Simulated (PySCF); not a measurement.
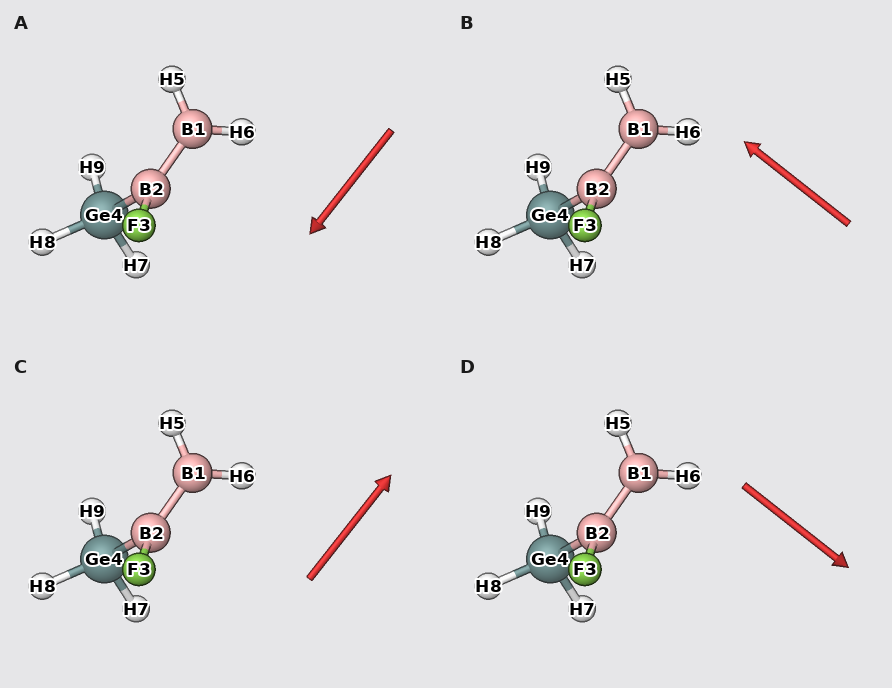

The same molecule four times, each with an arrow. The geometry was computed by an optimisation with GFN2-xTB. No frequency run is at hand to confirm it as a minimum. Method: CAM-B3LYP/def2-SVPD, gas phase (PySCF 2.14.0).

Which arrow points along the dipole moment, from the negative to the positive end?

C. The dipole moment is 0.87 D; it points from the side of H8 to the side of H5, H6 (the outermost atoms at the two ends).

The geometry is semi-empirical. Around B, Ge such bond lengths and angles can be off by a tenth of an ångström or more and by several degrees, and values that hang on the shape move with them.

Run time: the TDDFT CAM-B3LYP/def2-SVPD run behind this (9 atoms in its input) needed 14 s of wall time on one thread of Arm Neoverse V2, with a peak memory of 0.56 GiB. The host was shared, so the time is rough.
